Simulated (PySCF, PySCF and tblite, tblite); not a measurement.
**C4H5ClO2: telling isomers apart by computed NMR**

Can the signals of one isomer of C4H5ClO2 be assigned among several candidates?

Programs: PySCF 2.14.0 with density-fitted response routines of our own, and tblite 0.8.0. All values are computed, except where a source is named. Atoms count from 0 throughout.

### Step 1. The molecule as given

12 atoms, charge 0, multiplicity 1; geometry from: MMFF94s geometry. This is the first candidate.

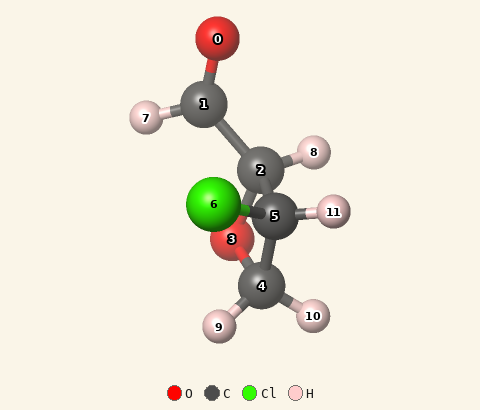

The starting geometry (oxygen red, carbon dark grey, chlorine green, hydrogen pink), atoms numbered.

### Step 2. GFN2-xTB relaxation, isomer A, conformer 1

Job settings and geometry (Å):

```
{"job": {"xc": "GFN2-xTB", "basis": "xTB", "kind": "relax"}, "charge": 0, "multiplicity": 1}
O      2.839900    -0.004500     0.432400
C      1.799400     0.596800     0.089000
C      0.541700    -0.060900    -0.480500
O     -0.470100     0.904400    -0.963200
C     -1.515800     0.128300    -0.300600
C     -0.493900    -0.693400     0.474400
Cl    -0.376400    -0.391500     2.243100
H      1.764100     1.694800     0.200300
H      0.804600    -0.732300    -1.310900
H     -2.181400     0.767700     0.287100
H     -2.107600    -0.433300    -1.041100
H     -0.603300    -1.776800     0.344000
```

On the command line:

```console
$ OMP_NUM_THREADS=1 python ens_run.py task.json out
```

This one command runs the whole study; its stages follow in the order run.

Standard output:

```text
step      E/eV     max force
  0    -645.63604    3.869
  1    -645.70639    5.006
  2    -645.82701    0.843
  3    -645.84313    0.527
  4    -645.87260    0.318
  5    -645.87822    0.207
  6    -645.88417    0.182
  7    -645.88658    0.147
  8    -645.88914    0.142
  9    -645.89091    0.137
 10    -645.89314    0.150
 11    -645.89560    0.155
 12    -645.89855    0.157
 13    -645.90169    0.175
 14    -645.90515    0.167
 15    -645.90861    0.165
 16    -645.91136    0.157
 17    -645.91320    0.137
 18    -645.91469    0.120
 19    -645.91620    0.109
 20    -645.91775    0.105
 21    -645.91922    0.128
 22    -645.92060    0.120
 23    -645.92201    0.113
 24    -645.92342    0.114
 25    -645.92458    0.090
 26    -645.92548    0.095
 27    -645.92634    0.085
 28    -645.92738    0.107
 29    -645.92868    0.114
 30    -645.93011    0.090
 31    -645.93145    0.088
 32    -645.93270    0.110
 33    -645.93410    0.118
 34    -645.93589    0.122
 35    -645.93795    0.114
 36    -645.93983    0.114
 37    -645.94123    0.088
 38    -645.94222    0.083
 39    -645.94312    0.092
 40    -645.94411    0.098
 41    -645.94478    0.100
 42    -645.94546    0.108
 43    -645.94610    0.053
 44    -645.94658    0.041
 45    -645.94686    0.046
 46    -645.94705    0.033
 47    -645.94705    0.033
 48    -645.94710    0.024
 49    -645.94718    0.036
 50    -645.94722    0.023
 51    -645.94726    0.026
 52    -645.94729    0.016
 53    -645.94731    0.012
 54    -645.94733    0.014
 55    -645.94734    0.007
 56    -645.94734    0.006
 57    -645.94735    0.007
 58    -645.94735    0.008
 59    -645.94736    0.005
 60    -645.94736    0.003
```

Gain 0.311 eV; displacement 0.29 Å root mean square.

**GFN2-xTB relaxation, isomer A, conformer 2**

Job settings and geometry (Å):

```
{"job": {"xc": "GFN2-xTB", "basis": "xTB", "kind": "relax"}, "charge": 0, "multiplicity": 1}
O     -1.018600     2.108200     0.343100
C     -1.486900     0.992200     0.116500
C     -0.706800    -0.370400     0.157600
O      0.061400    -0.576500     1.373400
C      1.271800    -0.223400     0.660900
C      0.566700    -0.516500    -0.680700
Cl     0.886000     0.518000    -2.108000
H     -2.546800     0.891100    -0.113000
H     -1.402000    -1.208200    -0.001000
H      1.543700     0.819400     0.849100
H      2.108800    -0.881300     0.893600
H      0.723900    -1.553100    -1.007400
```

Standard output:

```text
step      E/eV     max force
  0    -645.56107    3.018
  1    -645.59622    4.152
  2    -645.68583    0.640
  3    -645.70395    0.592
  4    -645.73430    0.319
  5    -645.74096    0.310
  6    -645.75467    0.223
  7    -645.75962    0.186
  8    -645.76487    0.205
  9    -645.76889    0.234
 10    -645.77409    0.199
 11    -645.77827    0.138
 12    -645.78129    0.135
 13    -645.78339    0.123
 14    -645.78549    0.144
 15    -645.78729    0.126
 16    -645.78834    0.081
 17    -645.78900    0.086
 18    -645.78975    0.086
 19    -645.79088    0.095
 20    -645.79240    0.122
 21    -645.79411    0.129
 22    -645.79564    0.106
 23    -645.79681    0.110
 24    -645.79766    0.083
 25    -645.79833    0.076
 26    -645.79903    0.088
 27    -645.80002    0.116
 28    -645.80137    0.141
 29    -645.80301    0.125
 30    -645.80493    0.130
 31    -645.80772    0.150
 32    -645.81255    0.265
 33    -645.81966    0.405
 34    -645.82418    0.646
 35    -645.82761    0.500
 36    -645.83956    0.353
 37    -645.84261    0.143
 38    -645.84627    0.162
 39    -645.85052    0.431
 40    -645.85224    0.108
 41    -645.85336    0.088
 42    -645.85414    0.127
 43    -645.85502    0.096
 44    -645.85573    0.107
 45    -645.85615    0.058
 46    -645.85642    0.089
 47    -645.85672    0.057
 48    -645.85701    0.034
 49    -645.85701    0.034
 50    -645.85709    0.027
 51    -645.85719    0.023
 52    -645.85721    0.030
 53    -645.85723    0.011
 54    -645.85725    0.010
 55    -645.85727    0.011
 56    -645.85728    0.010
 57    -645.85729    0.011
 58    -645.85730    0.011
 59    -645.85731    0.009
 60    -645.85732    0.009
 61    -645.85733    0.010
 62    -645.85734    0.014
 63    -645.85735    0.015
 64    -645.85737    0.012
 65    -645.85738    0.009
 66    -645.85739    0.006
 67    -645.85739    0.007
 68    -645.85740    0.005
 69    -645.85740    0.005
 70    -645.85740    0.004
 71    -645.85740    0.007
 72    -645.85741    0.007
 73    -645.85741    0.006
 74    -645.85742    0.005
 75    -645.85742    0.006
 76    -645.85743    0.007
 77    -645.85743    0.005
 78    -645.85743    0.005
 79    -645.85744    0.006
 80    -645.85744    0.007
 81    -645.85745    0.010
 82    -645.85745    0.006
 83    -645.85746    0.004
 84    -645.85746    0.004
```

Gain 0.296 eV; displacement 0.35 Å root mean square.

### Step 3. Shieldings, isomer A, conformer 1: PBE0/pcSseg-1

Job settings and geometry (Å):

```
{"job": {"xc": "PBE0", "basis": "pcSseg-1", "kind": "nmr", "pop": true}, "charge": 0, "multiplicity": 1}
O      2.699290     0.212069     0.495863
C      1.643091     0.645364     0.145938
C      0.578031    -0.171261    -0.557852
O     -0.417446     0.626454    -1.195036
C     -1.438974     0.209576    -0.286840
C     -0.480485    -0.770465     0.391074
Cl    -0.205293    -0.520763     2.123466
H      1.337894     1.693923     0.311457
H      1.045366    -0.889608    -1.240028
H     -1.777686     1.030338     0.350072
H     -2.290320    -0.239150    -0.803329
H     -0.692270    -1.827161     0.239188
```

Standard output:

```text
coarse grid: 11240 points
cycle   1  E = -765.2527400946  dE =  1.205e+00  |g| = 9.102e-01  |ddm| = 3.180e+00
cycle   2  E = -764.7622340859  dE =  4.905e-01  |g| = 1.838e+00  |ddm| = 2.267e+00
cycle   3  E = -765.4075518730  dE = -6.453e-01  |g| = 1.668e-01  |ddm| = 1.690e+00
cycle   4  E = -765.4110499335  dE = -3.498e-03  |g| = 1.098e-01  |ddm| = 2.062e-01
cycle   5  E = -765.4130954157  dE = -2.045e-03  |g| = 1.632e-02  |ddm| = 8.196e-02
cycle   6  E = -765.4131491845  dE = -5.377e-05  |g| = 4.793e-03  |ddm| = 1.756e-02
cycle   7  E = -765.4131532828  dE = -4.098e-06  |g| = 1.158e-03  |ddm| = 4.696e-03
final grid: 105856 points
cycle   8  E = -765.4768271969  dE = -8.688e-06  |g| = 1.536e-02  |ddm| = 2.447e-02
cycle   9  E = -765.4767198529  dE =  1.073e-04  |g| = 2.861e-02  |ddm| = 2.772e-02
cycle  10  E = -765.4768685623  dE = -1.487e-04  |g| = 2.582e-03  |ddm| = 1.947e-02
cycle  11  E = -765.4768697095  dE = -1.147e-06  |g| = 5.972e-04  |ddm| = 1.989e-03
cycle  12  E = -765.4768697677  dE = -5.826e-08  |g| = 1.228e-04  |ddm| = 5.487e-04
cycle  13  E = -765.4768697708  dE = -3.027e-09  |g| = 3.016e-05  |ddm| = 1.225e-04
cycle  14  E = -765.4768697710  dE = -2.037e-10  |g| = 7.527e-06  |ddm| = 3.759e-05
converged SCF energy = -765.4768697710

GIAO shielding tensors (ppm)
atom      isotropic    diamagn.    paramagn.     s11        s22        s33       span
  0 O     -388.237     395.656    -783.893  -1084.898   -451.263    371.451   1456.349
  1 C      -22.944     247.987    -270.931   -105.215    -41.746     78.129    183.344
  2 C       97.608     249.847    -152.239     80.651     88.239    123.935     43.285
  3 O      307.007     395.912     -88.905    254.265    307.589    359.168    104.903
  4 C      103.243     246.116    -142.873     76.475     85.825    147.428     70.953
  5 C      128.859     248.104    -119.245    101.785    138.645    146.148     44.363
  6 Cl     800.288    1146.519    -346.231    636.524    775.093    989.247    352.723
  7 H       21.319      27.602      -6.283     18.397     20.979     24.581      6.184
  8 H       27.017      30.067      -3.050     23.749     26.565     30.737      6.988
  9 H       26.715      28.834      -2.119     23.567     26.715     29.862      6.296
 10 H       26.423      28.594      -2.171     23.955     25.434     29.878      5.923
 11 H       26.813      29.829      -3.017     21.505     26.438     32.495     10.990
```

Run time: 33 s. Hardware: 1 thread of Arm Neoverse N1, shared host; peak memory 0.73 GiB.

This run: HOMO -7.52 eV, LUMO -1.26 eV; dipole 3.08 D.

Orbitals, density, ELF and potential are computed afterwards from the orbital file.

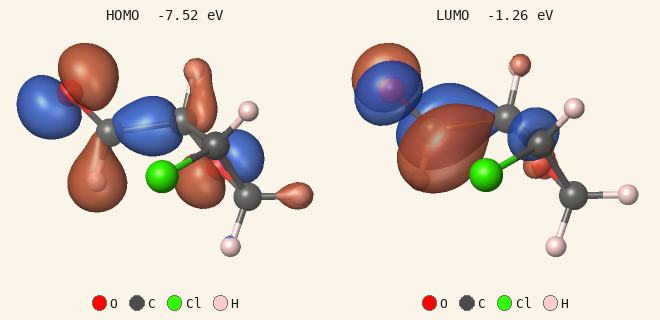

PBE0/pcSseg-1 orbitals near the gap, drawn at the value that encloses 70 % of each; the two colours are the two signs.

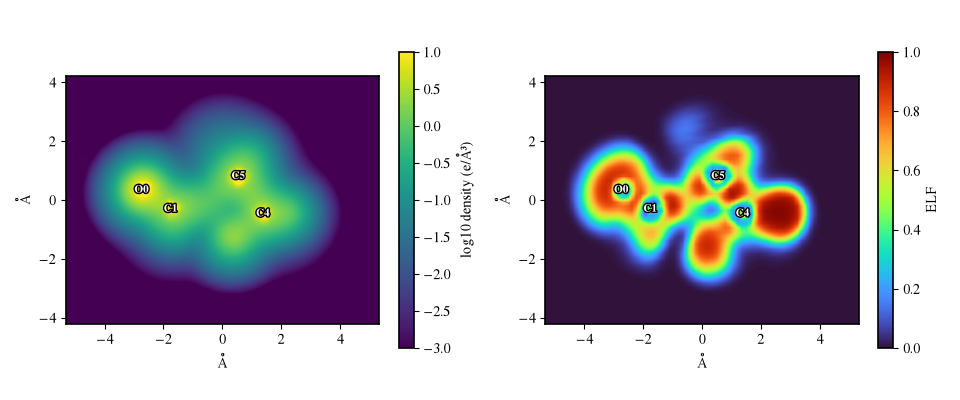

Density (left) and ELF (right) in a plane through or near 4 of the atoms.

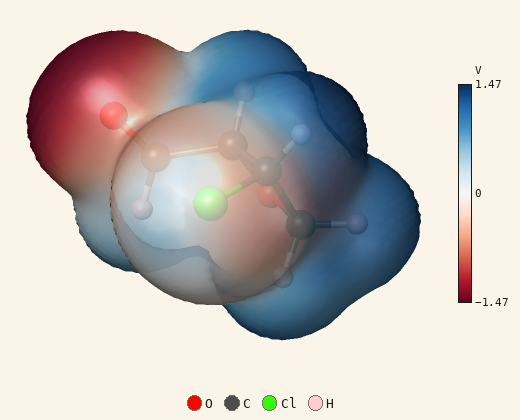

Electrostatic potential on the surface of density 0.002 e/bohr³; red is low, blue high. It runs from -1.47 V near O0 to 1.45 V near H11.

### Step 4. Shieldings, isomer A, conformer 2: PBE0/pcSseg-1

Job settings and geometry (Å):

```
{"job": {"xc": "PBE0", "basis": "pcSseg-1", "kind": "nmr", "pop": false}, "charge": 0, "multiplicity": 1}
O     -1.399950     1.925530     0.747741
C     -1.469274     0.950756     0.066549
C     -0.706354    -0.342093     0.293756
O      0.157050    -0.329443     1.426408
C      1.329504    -0.257523     0.614581
C      0.501678    -0.517932    -0.645654
Cl     0.662436     0.653385    -1.963192
H     -2.113135     0.893328    -0.833681
H     -1.417554    -1.176459     0.318412
H      1.786008     0.735275     0.652633
H      2.063110    -1.021374     0.879190
H      0.607680    -1.514136    -1.072705
```

Standard output:

```text
coarse grid: 11240 points
cycle   1  E = -765.2412045190  dE =  1.224e+00  |g| = 9.331e-01  |ddm| = 3.180e+00
cycle   2  E = -764.6489490933  dE =  5.923e-01  |g| = 1.981e+00  |ddm| = 2.680e+00
cycle   3  E = -765.4078391321  dE = -7.589e-01  |g| = 1.414e-01  |ddm| = 2.055e+00
cycle   4  E = -765.4097069057  dE = -1.868e-03  |g| = 1.131e-01  |ddm| = 1.834e-01
cycle   5  E = -765.4118894072  dE = -2.183e-03  |g| = 1.713e-02  |ddm| = 8.068e-02
cycle   6  E = -765.4119463527  dE = -5.695e-05  |g| = 5.024e-03  |ddm| = 1.896e-02
cycle   7  E = -765.4119508187  dE = -4.466e-06  |g| = 1.299e-03  |ddm| = 5.502e-03
final grid: 105856 points
cycle   8  E = -765.4752922587  dE = -1.141e-05  |g| = 1.514e-02  |ddm| = 2.512e-02
cycle   9  E = -765.4751869564  dE =  1.053e-04  |g| = 2.833e-02  |ddm| = 2.755e-02
cycle  10  E = -765.4753317892  dE = -1.448e-04  |g| = 2.539e-03  |ddm| = 1.974e-02
cycle  11  E = -765.4753329341  dE = -1.145e-06  |g| = 5.837e-04  |ddm| = 2.043e-03
cycle  12  E = -765.4753329888  dE = -5.469e-08  |g| = 1.366e-04  |ddm| = 5.204e-04
cycle  13  E = -765.4753329924  dE = -3.622e-09  |g| = 3.000e-05  |ddm| = 1.348e-04
cycle  14  E = -765.4753329926  dE = -1.914e-10  |g| = 8.143e-06  |ddm| = 3.630e-05
converged SCF energy = -765.4753329926

GIAO shielding tensors (ppm)
atom      isotropic    diamagn.    paramagn.     s11        s22        s33       span
  0 O     -366.909     396.362    -763.271  -1040.268   -465.214    404.755   1445.024
  1 C      -14.194     246.782    -260.976   -111.826    -20.614     89.859    201.686
  2 C       97.018     251.032    -154.014     74.057     85.179    131.818     57.761
  3 O      305.292     395.731     -90.440    244.908    318.408    352.559    107.651
  4 C      105.131     246.387    -141.256     79.424     85.554    150.414     70.990
  5 C      131.005     248.040    -117.035    106.400    136.566    150.049     43.649
  6 Cl     818.410    1146.462    -328.052    665.663    770.534   1019.034    353.372
  7 H       21.836      27.452      -5.615     19.210     21.055     25.244      6.034
  8 H       26.674      30.089      -3.414     23.093     26.465     30.465      7.372
  9 H       26.893      29.049      -2.156     23.903     26.598     30.179      6.275
 10 H       26.721      28.765      -2.045     24.199     25.332     30.630      6.431
 11 H       26.708      29.869      -3.161     21.588     26.433     32.103     10.515
```

Run time: 22 s. Hardware: 1 thread of Arm Neoverse N1, shared host; peak memory 0.75 GiB.

This run: HOMO -7.42 eV, LUMO -1.01 eV; dipole 3.61 D.

### Step 5. The ensemble, isomer A: properties at PBE0/pcSseg-1

Job settings and geometry (Å):

```
{"job": {"study": "conf", "smiles": "O=C[C@@H]1OC[C@@H]1Cl", "search": {"seed": 4159, "n_embed": 60, "ff_keep": 14, "window": 2.5, "nmax": 6, "temps": [250, 298.15, 350], "t_ref": 298.15, "order": 0.001}, "level": {"nmr": {"xc": "PBE0", "basis": "pcSseg-1"}}, "kind": "conf"}, "charge": 0, "multiplicity": 1}
O      2.699290     0.212069     0.495863
C      1.643091     0.645364     0.145938
C      0.578031    -0.171261    -0.557852
O     -0.417446     0.626454    -1.195036
C     -1.438974     0.209576    -0.286840
C     -0.480485    -0.770465     0.391074
Cl    -0.205293    -0.520763     2.123466
H      1.337894     1.693923     0.311457
H      1.045366    -0.889608    -1.240028
H     -1.777686     1.030338     0.350072
H     -2.290320    -0.239150    -0.803329
H     -0.692270    -1.827161     0.239188
```

Standard output:

```text
conformer  sym    E(xTB)   E(DFT)   G(298.15 K)  weight  dipole/D
    1     C1      0.000    0.000    0.000   0.8484    3.080
    2     C1      2.073    0.938    1.020   0.1516    3.613

mean shielding (ppm) by class
class atoms           250 K   298.15 K      350 K
  0 O  0           -385.734   -385.002   -384.334
  1 C  1            -21.917    -21.617    -21.343
  2 C  2             97.539     97.519       97.5
  3 O  3            306.806    306.747    306.693
  4 C  4            103.464    103.529    103.588
  5 C  5            129.111    129.184    129.252
  6 Cl 6            802.415    803.036    803.604
  7 H  7              21.38     21.398     21.414
  8 H  8             26.977     26.965     26.955
  9 H  9             26.736     26.742     26.747
 10 H  10            26.457     26.468     26.477
 11 H  11              26.8     26.797     26.794
```

The search (ETKDG and KDG, MMFF94s, GFN2-xTB) embedded 60 structures, kept 3 distinct ones after the force field and 2 after xTB; 2 were carried on (window 2.5 kcal/mol at the search's own energies). Energies: PBE0/pcSseg-1 with D3(BJ).

The conformers at 298 K:

| no. | group | mirror pair | ΔE xTB | ΔE DFT | ΔG | weight (%) | μ (D) | O0–C1–C2–O3 (°) | A, B, C (GHz) |
| --- | --- | --- | --- | --- | --- | --- | --- | --- | --- |
| 1 | C1 | no | 0.00 | 0.00 | 0.00 | 84.8 | 3.08 | -164 | 2.57, 2.36, 1.36 |
| 2 | C1 | no | 2.07 | 0.94 | 1.02 | 15.2 | 3.61 | 0 | 2.99, 2.07, 1.44 |

Energies in kcal/mol. ΔG holds xTB vibrations and rotation, symmetry numbers and mirror pairs.

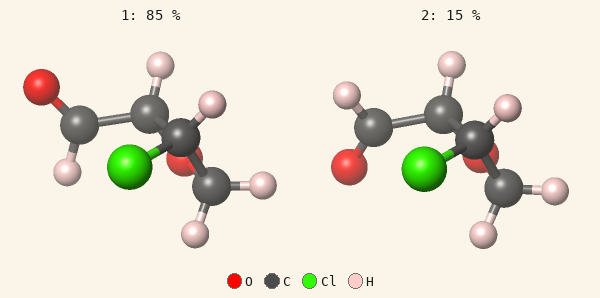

Conformers, most populated first.

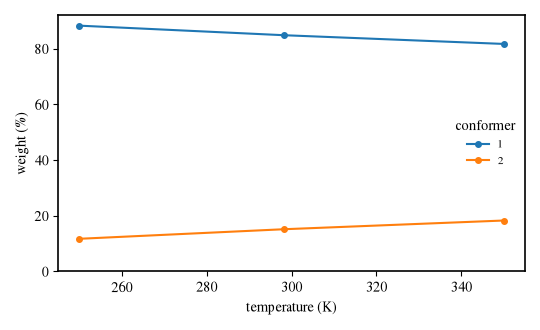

Weights against temperature.

How the weights hang on the way they are made:

| scheme | 1 | 2 | mean μ (D) |
| --- | --- | --- | --- |
| DFT free energy | 85 | 15 | 3.16 |
| DFT energy, symmetry counted | 83 | 17 | 3.17 |
| DFT energy alone | 83 | 17 | 3.17 |
| xTB energy, symmetry counted | 97 | 3 | 3.10 |
| xTB free energy | 97 | 3 | 3.09 |
| lowest conformer only | 100 | 0 | 3.08 |
| equal weights | 50 | 50 | 3.35 |
| conformers found from three starts alone | 0 | 100 | 3.61 |

Shifts against references run at the same level (¹³C TMS 186.9, ¹H TMS 31.72, ³⁵Cl HCl 950, ¹⁷O H2O 336.1 ppm of shielding), by class of atoms, at 298 K:

| atoms | environment | no. 1 | no. 2 | average |
| --- | --- | --- | --- | --- |
| C1 | aldehyde carbonyl carbon | 209.9 | 201.1 | 208.5 |
| C2 | sp3 CH bonded to O, α to a carbonyl | 89.3 | 89.9 | 89.4 |
| C4 | sp3 CH2 bonded to O | 83.7 | 81.8 | 83.4 |
| C5 | sp3 CH bonded to Cl | 58.1 | 55.9 | 57.7 |
| H7 | hydrogen on an aldehyde carbonyl carbon | 10.40 | 9.88 | 10.32 |
| H10 | hydrogen on an sp3 CH2 bonded to O | 5.29 | 5.00 | 5.25 |
| H9 | hydrogen on an sp3 CH2 bonded to O | 5.00 | 4.82 | 4.97 |
| H11 | hydrogen on an sp3 CH bonded to Cl | 4.90 | 5.01 | 4.92 |
| H8 | hydrogen on an sp3 CH bonded to O, α to a carbonyl | 4.70 | 5.04 | 4.75 |
| O0 | aldehyde oxygen | 724.3 | 703.0 | 721.1 |
| O3 | ether oxygen | 29.1 | 30.8 | 29.3 |
| Cl6 | chlorine bonded to C | 149 | 131 | 147 |

Effective distances for nuclear Overhauser effects, ⟨r⁻⁶⟩^(−1/6) over all pairs of two classes (Å): H9···H10 1.79; H8···H11 2.47; H10···H11 2.48; H7···H8 2.87; H9···H11 3.06; H7···H9 3.26; H8···H10 3.44; H8···H9 3.76.

(Part 1 of 3 ends here.)
